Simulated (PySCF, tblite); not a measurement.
**C5H14AlNSi2: geometry, infrared bands and NMR shifts**

Aim: predict the infrared bands and NMR shifts of C5H14AlNSi2 (`C=C(C)[Si@@H]1[C@H](C)[SiH2][N]1[AlH2]`).

The runs use tblite 0.8.0 and PySCF 2.14.0, with density-fitted response routines of our own; the level of theory stands in each step. All values are computed, except where a source is named. Atoms count from 0, in the outputs and in this text.

### 1 The molecule as given

23 atoms, charge 0, multiplicity 1; geometry from: force field or distance geometry start.

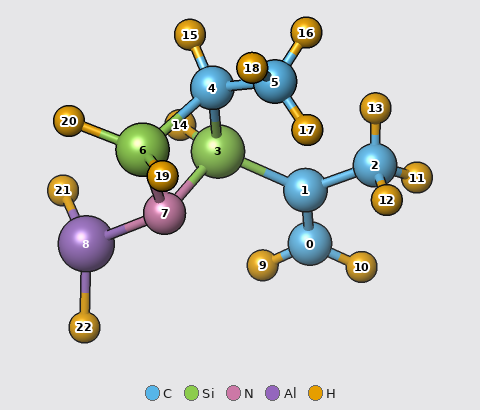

The starting geometry (carbon blue, silicon green, nitrogen pink, aluminium purple, hydrogen amber), atoms numbered.

### 2 Relaxing the molecule with GFN2-xTB

Job settings and geometry (Å):

```
{"job": {"kind": "relax", "xc": "GFN2-xTB", "basis": "xTB"}, "charge": 0, "multiplicity": 1}
C      2.592800     0.758200    -0.479500
C      1.653200    -0.120200    -0.124600
C      1.996500    -1.562300    -0.322500
Si     0.091900     0.484600     0.589500
C     -1.274100    -0.735600     0.824000
C     -1.150200    -2.079100     0.188200
Si    -2.339900     0.390900    -0.258200
N     -0.870600     1.320200    -0.632900
Al    -0.942400     3.184800    -0.212200
H      2.450700     1.832700    -0.367500
H      3.521200     0.409400    -0.907800
H      3.091900    -1.633300    -0.270600
H      1.723200    -1.833300    -1.371000
H      1.541000    -2.221000     0.413700
H      0.310000     1.340200     1.790200
H     -1.625400    -0.783700     1.881300
H     -0.815700    -2.808300     0.969800
H     -0.571800    -2.113700    -0.736000
H     -2.193700    -2.405900    -0.057900
H     -2.847400    -0.282000    -1.442800
H     -3.376500     1.121400     0.485700
H     -0.695700     3.589100     1.330500
H     -0.273800     4.173900    -1.279300
```

Run with:

```console
OMP_NUM_THREADS=1 python probes_run.py task.json out
```

The driver reads the jobs from task.json and runs them one after another.

The log of the run:

```text
step      E/eV     max force
  0    -687.25570    2.330
  1    -687.54381    1.766
  2    -687.74332    1.238
  3    -687.85824    1.274
  4    -687.96681    0.731
  5    -688.01271    0.594
  6    -688.04258    0.490
  7    -688.07647    0.431
  8    -688.10437    0.502
  9    -688.12655    0.421
 10    -688.14347    0.328
 11    -688.16202    0.344
 12    -688.18339    0.455
 13    -688.20575    0.515
 14    -688.22541    0.426
 15    -688.23908    0.222
 16    -688.24847    0.305
 17    -688.26057    0.418
 18    -688.27961    0.484
 19    -688.30380    0.447
 20    -688.32520    0.336
 21    -688.34335    0.295
 22    -688.35740    0.291
 23    -688.36998    0.356
 24    -688.38424    0.273
 25    -688.39472    0.204
 26    -688.40181    0.204
 27    -688.40856    0.209
 28    -688.41701    0.233
 29    -688.42519    0.191
 30    -688.43125    0.156
 31    -688.43545    0.164
 32    -688.43965    0.168
 33    -688.44483    0.179
 34    -688.45189    0.168
 35    -688.45591    0.135
 36    -688.46039    0.140
 37    -688.46456    0.148
 38    -688.46876    0.133
 39    -688.47252    0.126
 40    -688.47668    0.162
 41    -688.48177    0.160
 42    -688.48756    0.196
 43    -688.49307    0.158
 44    -688.49784    0.123
 45    -688.50211    0.122
 46    -688.50640    0.139
 47    -688.51078    0.143
 48    -688.51437    0.110
 49    -688.51701    0.096
 50    -688.51938    0.089
 51    -688.52179    0.108
 52    -688.52411    0.098
 53    -688.52624    0.118
 54    -688.52853    0.103
 55    -688.53199    0.140
 56    -688.53506    0.154
 57    -688.53855    0.121
 58    -688.54084    0.094
 59    -688.54262    0.083
 60    -688.54418    0.107
 61    -688.54582    0.100
 62    -688.54727    0.090
 63    -688.54843    0.077
 64    -688.54961    0.082
 65    -688.55119    0.107
 66    -688.55323    0.112
 67    -688.55537    0.095
 68    -688.55725    0.099
 69    -688.55880    0.079
 70    -688.56045    0.093
 71    -688.56244    0.110
 72    -688.56482    0.142
 73    -688.56753    0.126
 74    -688.57062    0.127
 75    -688.57349    0.142
 76    -688.57580    0.112
 77    -688.57743    0.104
 78    -688.57880    0.095
 79    -688.58015    0.088
 80    -688.58184    0.075
 81    -688.58324    0.100
 82    -688.58470    0.095
 83    -688.58630    0.082
 84    -688.58806    0.091
 85    -688.58985    0.081
 86    -688.59163    0.097
 87    -688.59339    0.088
 88    -688.59507    0.080
 89    -688.59664    0.098
 90    -688.59808    0.096
 91    -688.59960    0.111
 92    -688.60127    0.076
 93    -688.60319    0.081
 94    -688.60432    0.075
 95    -688.60540    0.063
 96    -688.60677    0.069
 97    -688.60879    0.087
 98    -688.61081    0.091
 99    -688.61214    0.060
100    -688.61287    0.057
101    -688.61353    0.061
102    -688.61436    0.067
103    -688.61574    0.054
104    -688.61651    0.052
105    -688.61712    0.055
106    -688.61763    0.046
107    -688.61827    0.048
108    -688.61903    0.057
109    -688.61997    0.063
110    -688.62094    0.062
111    -688.62175    0.060
112    -688.62227    0.053
113    -688.62264    0.052
114    -688.62298    0.044
115    -688.62331    0.037
116    -688.62365    0.038
117    -688.62396    0.042
118    -688.62424    0.039
119    -688.62451    0.032
120    -688.62483    0.047
121    -688.62519    0.052
122    -688.62558    0.037
123    -688.62596    0.039
124    -688.62638    0.049
125    -688.62696    0.062
126    -688.62777    0.074
127    -688.62867    0.054
128    -688.62947    0.062
129    -688.63013    0.071
130    -688.63087    0.069
131    -688.63185    0.082
132    -688.63302    0.069
133    -688.63408    0.070
134    -688.63510    0.083
135    -688.63619    0.092
136    -688.63775    0.086
137    -688.63955    0.122
138    -688.64124    0.084
139    -688.64255    0.091
140    -688.64390    0.108
141    -688.64530    0.118
142    -688.64707    0.090
143    -688.64843    0.107
144    -688.64957    0.078
145    -688.65040    0.063
146    -688.65166    0.078
147    -688.65230    0.062
148    -688.65333    0.063
149    -688.65393    0.055
150    -688.65427    0.040
151    -688.65454    0.037
152    -688.65488    0.047
153    -688.65514    0.052
154    -688.65543    0.038
155    -688.65567    0.039
156    -688.65593    0.034
157    -688.65614    0.032
158    -688.65641    0.032
159    -688.65662    0.036
160    -688.65679    0.029
161    -688.65691    0.021
162    -688.65699    0.014
163    -688.65705    0.014
164    -688.65711    0.018
165    -688.65719    0.021
166    -688.65729    0.022
167    -688.65740    0.022
168    -688.65752    0.022
169    -688.65763    0.022
170    -688.65774    0.027
171    -688.65785    0.025
172    -688.65796    0.028
173    -688.65806    0.021
174    -688.65816    0.018
175    -688.65827    0.021
176    -688.65838    0.023
177    -688.65849    0.019
178    -688.65857    0.019
179    -688.65867    0.018
180    -688.65878    0.024
181    -688.65890    0.025
182    -688.65901    0.026
183    -688.65911    0.023
184    -688.65919    0.020
185    -688.65928    0.025
186    -688.65934    0.016
187    -688.65940    0.018
188    -688.65944    0.016
189    -688.65948    0.012
190    -688.65952    0.012
191    -688.65956    0.013
192    -688.65960    0.017
193    -688.65966    0.024
194    -688.65973    0.022
195    -688.65979    0.014
196    -688.65982    0.015
197    -688.65986    0.013
198    -688.65988    0.012
199    -688.65991    0.012
200    -688.65994    0.014
201    -688.65997    0.014
202    -688.65999    0.011
203    -688.66002    0.008
```

It took 2.7 s on 1 thread of Arm Neoverse V1, shared host; peak memory 0.18 GiB.

Along the way: (not every step is listed)

| step | energy from step 0 (eV) | largest force (eV/Å) |
| --- | --- | --- |
| 0 | 0.0000 | 2.3302 |
| 1 | -0.2881 | 1.7663 |
| 2 | -0.4876 | 1.2375 |
| 3 | -0.6025 | 1.2736 |
| 4 | -0.7111 | 0.7314 |
| 5 | -0.7570 | 0.5937 |
| 6 | -0.7869 | 0.4900 |
| 7 | -0.8208 | 0.4312 |
| 8 | -0.8487 | 0.5022 |
| 27 | -1.1529 | 0.2088 |
| 46 | -1.2507 | 0.1389 |
| 65 | -1.2955 | 0.1074 |
| 84 | -1.3324 | 0.0911 |
| 103 | -1.3600 | 0.0538 |
| 122 | -1.3699 | 0.0372 |
| 141 | -1.3896 | 0.1183 |
| 160 | -1.4011 | 0.0288 |
| 179 | -1.4030 | 0.0179 |
| 198 | -1.4042 | 0.0120 |
| 199 | -1.4042 | 0.0120 |
| 200 | -1.4042 | 0.0144 |
| 201 | -1.4043 | 0.0142 |
| 202 | -1.4043 | 0.0112 |
| 203 | -1.4043 | 0.0081 |

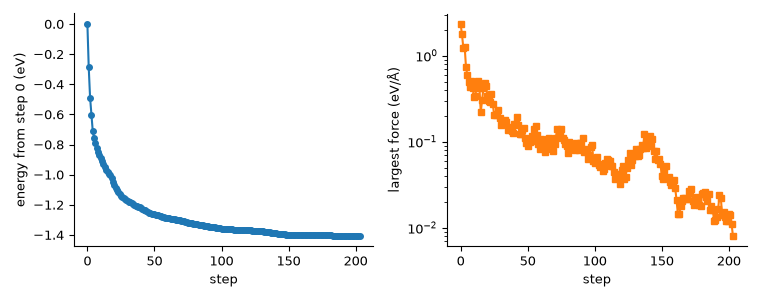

Energy and force, step by step.

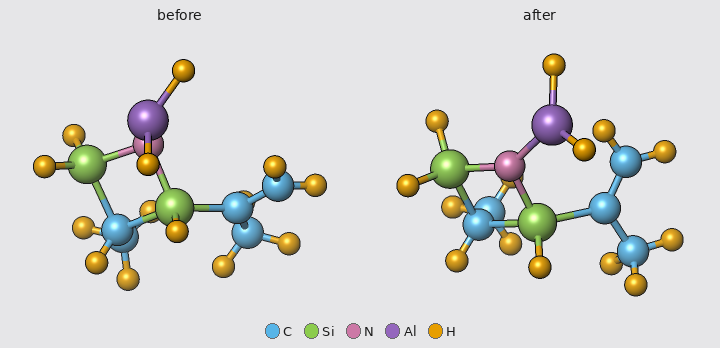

The geometry before (left) and after (right).

Close pairs (by a distance rule), those that changed most:

| bond | before (Å) | after (Å) | change (Å) |
| --- | --- | --- | --- |
| N7–Al8 | 1.913 | 1.799 | -0.114 |
| Si3–C4 | 1.847 | 1.920 | +0.074 |
| C1–Si3 | 1.820 | 1.886 | +0.066 |
| Al8–H21 | 1.614 | 1.549 | -0.065 |
| Al8–H22 | 1.601 | 1.548 | -0.053 |
| C4–Si6 | 1.891 | 1.923 | +0.032 |
| C4–C5 | 1.492 | 1.524 | +0.032 |
| C5–H18 | 1.121 | 1.089 | -0.031 |

The next job starts from the end point, and lists it.

### 3 Vibrational analysis with GFN2-xTB

Job settings and geometry (Å):

```
{"job": {"kind": "ir", "xc": "GFN2-xTB", "basis": "xTB"}, "charge": 0, "multiplicity": 1}
C      1.900535     0.731164    -0.999757
C      1.583405    -0.076238    -0.000592
C      2.483807    -1.180594     0.449223
Si    -0.030718     0.160435     0.945887
C     -1.536206    -0.990995     0.637545
C     -1.375206    -2.066411    -0.429984
Si    -2.501474     0.587900     0.112984
N     -0.980065     1.469983     0.223886
Al    -0.077764     2.913995    -0.356346
H      1.210822     1.516353    -1.319553
H      2.821539     0.658470    -1.559100
H      3.403075    -1.216410    -0.132409
H      1.968109    -2.134553     0.355599
H      2.733949    -1.048097     1.500060
H      0.273731     0.365756     2.371959
H     -1.914922    -1.458415     1.546344
H     -0.697931    -2.851960    -0.094969
H     -0.972764    -1.641437    -1.346993
H     -2.334864    -2.526622    -0.662540
H     -3.075030     0.579160    -1.230298
H     -3.453864     1.057738     1.120438
H      0.887710     3.625411     0.624334
H     -0.320624     3.552351    -1.745641
```

The log of the run:

```text
mode    cm-1     km/mol
  1      23.7      0.03
  2      39.2      0.22
  3      78.6      0.44
  4      97.5      0.30
  5     118.3      4.43
  6     138.8      0.96
  7     193.6      2.62
  8     208.0      0.15
  9     221.4      0.09
 10     232.3      0.41
 11     241.3      1.55
 12     280.3      0.19
 13     327.8      0.95
 14     381.7      2.75
 15     404.6      5.36
 16     441.5     33.07
 17     466.5      6.90
 18     479.5     44.06
 19     521.4     62.85
 20     542.9    207.95
 21     559.0    103.05
 22     595.5     43.16
 23     625.1     84.43
 24     655.9     66.56
 25     670.3     20.68
 26     674.8    121.24
 27     745.6    323.58
 28     768.1    233.09
 29     791.9    458.82
 30     813.1    272.76
 31     879.2     27.05
 32     946.9      9.86
 33     970.7    420.04
 34     993.3     20.21
 35    1000.0     24.22
 36    1012.9     12.90
 37    1031.2      0.45
 38    1105.1     15.03
 39    1112.1      5.68
 40    1220.5      4.69
 41    1285.2      3.94
 42    1377.1      0.51
 43    1398.5      6.23
 44    1413.3      0.41
 45    1476.4      7.76
 46    1483.8      3.80
 47    1508.4      1.54
 48    1512.3      3.35
 49    1682.5      7.58
 50    1754.1    388.75
 51    1769.4    225.42
 52    2172.4    337.27
 53    2237.1    507.43
 54    2269.5    285.44
 55    2893.7    199.49
 56    2965.3     43.68
 57    2992.8     46.34
 58    3006.6     57.34
 59    3012.1     21.54
 60    3020.4     35.35
 61    3025.0     23.01
 62    3027.0     20.76
 63    3067.7     53.25
```

Wall time 1.6 s (1 thread of Arm Neoverse V1, shared host); peak memory 0.18 GiB.

Which atoms move in the most intense modes:

| cm⁻¹ | km/mol | atoms |
| --- | --- | --- |
| 746 | 323.6 | Si3 26 %, C4 18 %, H20 11 %, H19 10 % |
| 792 | 458.8 | H21 36 %, H22 27 %, N7 17 % |
| 813 | 272.8 | N7 40 %, Si3 22 %, H22 13 % |
| 971 | 420.0 | N7 71 % |
| 1754 | 388.8 | H21 82 %, H22 13 % |
| 2172 | 337.3 | H14 96 % |
| 2237 | 507.4 | H20 87 % |
| 2270 | 285.4 | H19 88 % |

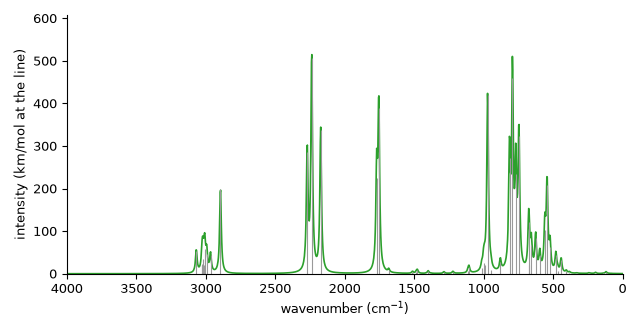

The infrared spectrum from these modes, unscaled. Lines are broadened to a width of 14 cm⁻¹ (Lorentzian).

[end of part 1 of 2]
